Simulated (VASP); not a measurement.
# MgSe in VASP: how settings move the PBE single point

The PBE single point of MgSe in the rocksalt structure, under -1.8 % strain along [111] alone is repeated with altered inputs. Which of them can be trusted?

Program: VASP 6.6.1. PAW datasets, plane waves. No spin polarisation and no zero-point or thermal motion.

**1. The structure to begin with**

The cell comes from an earlier relaxation with r2SCAN in another program, then strained, with the atoms relaxed again.

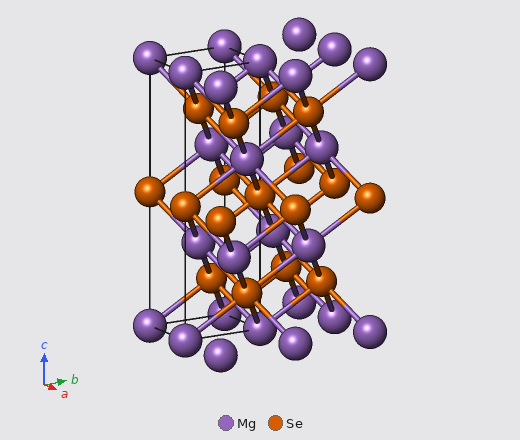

The structure, slightly off an axis: magnesium purple, selenium orange. 2×2×1 conventional cells are drawn.

Coordinates:

```
CELL_PARAMETERS angstrom
-0.03211 2.70416 2.70416
2.70416 -0.03211 2.70416
2.70416 2.70416 -0.03211
ATOMIC_POSITIONS crystal
Mg 0.00000 0.00000 0.00000
Se 0.50000 0.50000 0.50000
```

**2. Baseline**

The input, INCAR:

```
ENCUT = 520.000000
SIGMA = 0.020000
EDIFF = 1.00e-07
GGA = PE
PREC = Accurate
IBRION = -1
ISIF = 2
ISMEAR = -1
NBANDS = 11
NELM = 120
NSW = 0
LASPH = .TRUE.
LCHARG = .TRUE.
LELF = .TRUE.
LWAVE = .FALSE.
LREAL = .FALSE.
```

The input, KPOINTS:

```
KPOINTS created by Atomic Simulation Environment
0
Gamma
8 8 8
0 0 0
```

The input, POSCAR:

```
Mg Se
 1.0000000000000000
    -0.0321055607000000    2.7041638154999998    2.7041638154999998
     2.7041638154999998   -0.0321055607000000    2.7041638154999998
     2.7041638154999998    2.7041638154999998   -0.0321055607000000
 Mg  Se
   1   1
Cartesian
  0.0000000000000000  0.0000000000000000  0.0000000000000000
  2.6881110351500004  2.6881110351500004  2.6881110351500004
```

A file KPOINTS_OPT adds named points for the levels; it doesn't enter the self-consistent loop.

Potentials: the recommended PBE PAW datasets, 8 valence electrons.

On the command line:

```console
> mpirun -np 1 vasp_std
```

The closing lines of the self-consistent loop in OSZICAR:

```text
DAV:  11    -0.747796867796E+01    0.31275E-05   -0.18949E-05  1640   0.175E-02    0.554E-03
DAV:  12    -0.747796890143E+01   -0.22347E-06   -0.66425E-07  1655   0.475E-03    0.139E-03
DAV:  13    -0.747796887730E+01    0.24133E-07   -0.70001E-09   847   0.512E-04
   1 F= -.74779689E+01 E0= -.74779689E+01  d E =-.260183E-12
```

It took 32 s on 1 MPI rank of Intel Xeon Platinum 8488C, shared host; peak memory 0.19 GiB.

It gives: energy (σ→0) -7.4780 eV, pressure 2.32 GPa, gap on the mesh 1.70 eV.

**3. Altered input 1**

Changes to INCAR since step 2:

```diff
@@ -12,5 +12,6 @@
 LASPH = .TRUE.
-LCHARG = .TRUE.
-LELF = .TRUE.
+LCHARG = .FALSE.
 LWAVE = .FALSE.
 LREAL = .FALSE.
+ALGO = Damped
+TIME = 0.4
```

KPOINTS is that of step 2.

POSCAR is that of step 2.

On the command line:

```console
> mpirun -np 1 vasp_std
```

Standard output, without the iteration lines:

```text
POSCAR found type information on POSCAR MgSe
 POSCAR found :  2 types and       2 ions
 LDA part: xc-table for (Slater+PW92), standard interpolation
 POSCAR, INCAR and KPOINTS ok, starting setup
 FFT: planning ... GRIDC
 FFT: planning ... GRID_SOFT
 FFT: planning ... GRID
 WAVECAR not read
 entering main loop
 final diagonalization occupied
```

OSZICAR:

```text
N       E                     dE             d eps       ncg     rms           ort
DAV:   1     0.422043805025E+02    0.42204E+02   -0.34666E+03   715   0.664E+02
DAV:   2     0.140758450533E+01   -0.40797E+02   -0.38204E+02   715   0.125E+02
DAV:   3    -0.627037865908E+01   -0.76780E+01   -0.71871E+01   715   0.602E+01
DAV:   4    -0.751653535201E+01   -0.12462E+01   -0.12248E+01   715   0.249E+01
DAV:   5    -0.772675368798E+01   -0.21022E+00   -0.20709E+00   715   0.955E+00
SDA:   6    -0.722773365328E+01    0.49902E+00   -0.25049E+00   715   0.626E+00   0.000E+00
DMP:   7    -0.740753725887E+01   -0.17980E+00   -0.94995E-01   715   0.134E+00   0.272E+00
DMP:   8    -0.745986096703E+01   -0.52324E-01   -0.15431E-01   715   0.299E-01   0.228E-01
DMP:   9    -0.746751536826E+01   -0.76544E-02   -0.99378E-02   715   0.253E-01  -0.112E-02
DMP:  10    -0.747434727423E+01   -0.68319E-02   -0.47965E-02   715   0.858E-02   0.893E-02
DMP:  11    -0.747710412315E+01   -0.27568E-02   -0.93683E-03   715   0.172E-02   0.162E-02
DMP:  12    -0.747750923144E+01   -0.40511E-03   -0.38818E-03   715   0.111E-02  -0.362E-03
DMP:  13    -0.747775637252E+01   -0.24714E-03   -0.24645E-03   715   0.517E-03   0.260E-03
DMP:  14    -0.747790610436E+01   -0.14973E-03   -0.68669E-04   715   0.121E-03   0.133E-03
DMP:  15    -0.747793985803E+01   -0.33754E-04   -0.21627E-04   715   0.552E-04  -0.300E-05
DMP:  16    -0.747795373659E+01   -0.13879E-04   -0.15312E-04   715   0.327E-04   0.145E-04
DMP:  17    -0.747796443065E+01   -0.10694E-04   -0.57735E-05   715   0.905E-05   0.141E-04
DMP:  18    -0.747796785135E+01   -0.34207E-05   -0.10366E-05   715   0.188E-05   0.187E-05
DMP:  19    -0.747796835342E+01   -0.50207E-06   -0.44841E-06   715   0.127E-05  -0.396E-06
DMP:  20    -0.747796864467E+01   -0.29126E-06   -0.30810E-06   715   0.636E-06   0.351E-06
DMP:  21    -0.747796881922E+01   -0.17454E-06   -0.10216E-06   715   0.167E-06   0.231E-06
DMP:  22    -0.747796885477E+01   -0.35549E-07   -0.28541E-07   715   0.597E-07   0.304E-07
   1 F= -.74779689E+01 E0= -.74779689E+01  d E =-.373459E-12
```

OUTCAR, selected sections:

```text
k-points           NKPTS =     65   k-points in BZ     NKDIM =     65   number of bands    NBANDS=     11

   NELECT =       8.0000    total number of electrons

   dimension x,y,z NGX =    28 NGY =   28 NGZ =   28
   dimension x,y,z NGXF=    56 NGYF=   56 NGZF=   56

  energy-cutoff  :      520.00
  volume of cell :       40.25
      direct lattice vectors                 reciprocal lattice vectors
    -0.032105561  2.704163815  2.704163815    -0.181639322  0.183821772  0.183821772
     2.704163815 -0.032105561  2.704163815     0.183821772 -0.181639322  0.183821772
     2.704163815  2.704163815 -0.032105561     0.183821772  0.183821772 -0.181639322

 k-points in reciprocal lattice and weights: KPOINTS created by Atomic Simulation Env
   0.00000000  0.00000000  0.00000000       0.002
   0.12500000  0.00000000  0.00000000       0.012
   0.25000000  0.00000000  0.00000000       0.012
   0.37500000  0.00000000  0.00000000       0.012
   0.50000000  0.00000000  0.00000000       0.006
   0.12500000  0.12500000  0.00000000       0.012
   0.25000000  0.12500000 -0.00000000       0.023
   0.37500000  0.12500000  0.00000000       0.023
[... 57 more k-points ...]

 E-fermi :   3.8385

 k-point     1 :       0.0000    0.0000    0.0000
  band No.  band energies     occupation
      1      -9.6980      2.00000
      2       3.2236      2.00000
      3       3.2236      2.00000
      4       3.3919      2.00000
      5       5.9106      0.00000
      6      10.5918      0.00000
      7      10.5918      0.00000
      8      10.8932      0.00000
      9      13.2634      0.00000
     10      14.1112      0.00000
     11      14.5113      0.00000

 k-point     2 :       0.1250    0.0000    0.0000
  band No.  band energies     occupation
      1      -9.5651      2.00000
      2       2.0218      2.00000
      3       3.1283      2.00000
      4       3.2687      2.00000
      5       6.8793      0.00000
      6      10.3370      0.00000
      7      10.8336      0.00000
      8      11.0693      0.00000
      9      12.2255      0.00000
     10      12.3306      0.00000
     11      14.8030      0.00000

 k-point     3 :       0.2500    0.0000    0.0000
  band No.  band energies     occupation
      1      -9.2088      2.00000
      2       0.2187      2.00000
      3       2.9218      2.00000
      4       3.0392      2.00000
      5       7.4446      0.00000
      6      10.3335      0.00000
      7      10.4592      0.00000
      8      11.0422      0.00000
      9      12.7431      0.00000
     10      13.0307      0.00000
     11      13.3502      0.00000

 k-point     4 :       0.3750    0.0000    0.0000
  band No.  band energies     occupation
      1      -8.7824      2.00000
      2      -1.1801      2.00000
      3       2.7416      2.00000
      4       2.8393      2.00000
      5       7.2606      0.00000
      6       9.6172      0.00000
      7       9.7555      0.00000
      8      12.0464      0.00000
      9      13.5958      0.00000
     10      14.6383      0.00000
     11      16.5874      0.00000

[... the tables of k-points 5 to 65 left out ...]

  Total        0.5822070      0.5822070      0.5822070      0.1291099      0.1291099      0.1291099
  in kB       23.1735785     23.1735785     23.1735785      5.1389616      5.1389616      5.1389616
  external PRESSURE =      23.1735785 kB  Pullay stress =       0.0000000 kB

 POSITION                                       TOTAL-FORCE (eV/Angst)
 -----------------------------------------------------------------------------------
      0.00000      0.00000      0.00000        -0.000000      0.000000     -0.000000
      2.68811      2.68811      2.68811         0.000000     -0.000000      0.000000
 -----------------------------------------------------------------------------------
    total drift:                                0.000000      0.000000      0.000000

  FREE ENERGIE OF THE ION-ELECTRON SYSTEM (eV)
  ---------------------------------------------------
  free  energy   TOTEN  =        -7.4779688548 eV

  energy  without entropy=       -7.4779688548  energy(sigma->0) =       -7.47796885
```

It took 33 s on 1 MPI rank of Intel Xeon Platinum 8488C, shared host; peak memory 0.19 GiB.

Changed: ALGO = Damped, TIME = 0.4. The run ends normally. Against the reference the energy moves by less than 0.1 meV/atom. These tags change the road and not the goal, and the results agree.

**4. Altered input 2**

The input, INCAR:

```
ENCUT = 520.000000
SIGMA = 0.020000
EDIFF = 1.00e-07
GGA = PE
PREC = Accurate
IBRION = -1
ISIF = 2
ISMEAR = -1
NBANDS = 11
NSW = 0
LASPH = .TRUE.
LCHARG = .FALSE.
LWAVE = .FALSE.
LREAL = Auto
NELM = 96
```

KPOINTS is that of step 2.

POSCAR is that of step 2.

On the command line:

```console
> mpirun -np 1 vasp_std
```

Printed to the terminal (iteration lines stand in OSZICAR):

```text
POSCAR found type information on POSCAR MgSe
 POSCAR found :  2 types and       2 ions
 -----------------------------------------------------------------------------
|                                                                             |
|                                                                             |
|     You have a (more or less) 'small supercell' and for smaller cells       |
|     it is recommended to use the reciprocal-space projection scheme!        |
|     The real-space optimization is not efficient for small cells and it     |
|     is also less accurate ...                                               |
|     Therefore, set LREAL=.FALSE. in the INCAR file.                         |
|                                                                             |
 -----------------------------------------------------------------------------

 LDA part: xc-table for (Slater+PW92), standard interpolation
 POSCAR, INCAR and KPOINTS ok, starting setup
 FFT: planning ... GRIDC
 FFT: planning ... GRID_SOFT
 FFT: planning ... GRID
 WAVECAR not read
 entering main loop
```

OSZICAR:

```text
N       E                     dE             d eps       ncg     rms          rms(c)
DAV:   1     0.233011372998E+02    0.23301E+02   -0.34676E+03  1502   0.591E+02
DAV:   2    -0.622708495628E+01   -0.29528E+02   -0.27799E+02  1746   0.930E+01
DAV:   3    -0.776854404250E+01   -0.15415E+01   -0.15385E+01  1781   0.231E+01
DAV:   4    -0.777626051141E+01   -0.77165E-02   -0.77161E-02  1586   0.193E+00
DAV:   5    -0.777630509664E+01   -0.44585E-04   -0.44585E-04  1728   0.150E-01    0.299E+00
DAV:   6    -0.752111585239E+01    0.25519E+00   -0.44374E-01  1574   0.251E+00    0.190E+00
DAV:   7    -0.747893009476E+01    0.42186E-01   -0.20566E-01  1661   0.183E+00    0.947E-01
DAV:   8    -0.747858165000E+01    0.34844E-03   -0.96828E-03  1589   0.522E-01    0.253E-01
DAV:   9    -0.747848562883E+01    0.96021E-04   -0.29004E-04  1592   0.911E-02    0.116E-01
DAV:  10    -0.747849709895E+01   -0.11470E-04   -0.12876E-04  1634   0.491E-02    0.236E-02
DAV:  11    -0.747849397412E+01    0.31248E-05   -0.18938E-05  1640   0.175E-02    0.553E-03
DAV:  12    -0.747849419751E+01   -0.22339E-06   -0.66348E-07  1655   0.475E-03    0.138E-03
DAV:  13    -0.747849417344E+01    0.24067E-07   -0.69834E-09   847   0.511E-04
   1 F= -.74784942E+01 E0= -.74784942E+01  d E =-.262408E-12
```

From OUTCAR:

```text
k-points           NKPTS =     65   k-points in BZ     NKDIM =     65   number of bands    NBANDS=     11

   NELECT =       8.0000    total number of electrons

   dimension x,y,z NGX =    28 NGY =   28 NGZ =   28
   dimension x,y,z NGXF=    56 NGYF=   56 NGZF=   56

  energy-cutoff  :      520.00
  volume of cell :       40.25
      direct lattice vectors                 reciprocal lattice vectors
    -0.032105561  2.704163815  2.704163815    -0.181639322  0.183821772  0.183821772
     2.704163815 -0.032105561  2.704163815     0.183821772 -0.181639322  0.183821772
     2.704163815  2.704163815 -0.032105561     0.183821772  0.183821772 -0.181639322

 k-points in reciprocal lattice and weights: KPOINTS created by Atomic Simulation Env
   0.00000000  0.00000000  0.00000000       0.002
   0.12500000  0.00000000  0.00000000       0.012
   0.25000000  0.00000000  0.00000000       0.012
   0.37500000  0.00000000  0.00000000       0.012
   0.50000000  0.00000000  0.00000000       0.006
   0.12500000  0.12500000  0.00000000       0.012
   0.25000000  0.12500000 -0.00000000       0.023
   0.37500000  0.12500000  0.00000000       0.023
[... 57 more k-points ...]

 E-fermi :   3.8460

 k-point     1 :       0.0000    0.0000    0.0000
  band No.  band energies     occupation
      1      -9.6983      2.00000
      2       3.2236      2.00000
      3       3.2236      2.00000
      4       3.3920      2.00000
      5       5.9105      0.00000
      6      10.5920      0.00000
      7      10.5920      0.00000
      8      10.8935      0.00000
      9      13.2633      0.00000
     10      13.2633      0.00000
     11      14.2389      0.00000

 k-point     2 :       0.1250    0.0000    0.0000
  band No.  band energies     occupation
      1      -9.5654      2.00000
      2       2.0217      2.00000
      3       3.1283      2.00000
      4       3.2687      2.00000
      5       6.8792      0.00000
      6      10.3372      0.00000
      7      10.8338      0.00000
      8      11.0695      0.00000
      9      12.2257      0.00000
     10      12.3308      0.00000
     11      14.1130      0.00000

 k-point     3 :       0.2500    0.0000    0.0000
  band No.  band energies     occupation
      1      -9.2091      2.00000
      2       0.2186      2.00000
      3       2.9218      2.00000
      4       3.0392      2.00000
      5       7.4446      0.00000
      6      10.3337      0.00000
      7      10.4594      0.00000
      8      11.0422      0.00000
      9      12.7433      0.00000
     10      13.0309      0.00000
     11      13.3502      0.00000

 k-point     4 :       0.3750    0.0000    0.0000
  band No.  band energies     occupation
      1      -8.7827      2.00000
      2      -1.1802      2.00000
      3       2.7416      2.00000
      4       2.8394      2.00000
      5       7.2607      0.00000
      6       9.6174      0.00000
      7       9.7557      0.00000
      8      12.0463      0.00000
      9      13.5941      0.00000
     10      14.6381      0.00000
     11      14.9983      0.00000

[... the tables of k-points 5 to 65 left out ...]

  Total        0.5983714      0.5983714      0.5983714      0.1303240      0.1303240      0.1303240
  in kB       23.8169685     23.8169685     23.8169685      5.1872858      5.1872858      5.1872858
  external PRESSURE =      23.8169685 kB  Pullay stress =       0.0000000 kB

 POSITION                                       TOTAL-FORCE (eV/Angst)
 -----------------------------------------------------------------------------------
      0.00000      0.00000      0.00000        -0.000000      0.000000     -0.000000
      2.68811      2.68811      2.68811         0.000000     -0.000000      0.000000
 -----------------------------------------------------------------------------------
    total drift:                                0.000000      0.000000      0.000000

  FREE ENERGIE OF THE ION-ELECTRON SYSTEM (eV)
  ---------------------------------------------------
  free  energy   TOTEN  =        -7.4784941734 eV

  energy  without entropy=       -7.4784941734  energy(sigma->0) =       -7.47849417
```

It took 37 s on 1 MPI rank of Intel Xeon Platinum 8488C, shared host; peak memory 0.17 GiB.

Changed: LREAL = Auto, NELM = 96. VASP runs to the end. Against the reference the energy moves by -0.3 meV/atom.

[end of part 1 of 2]
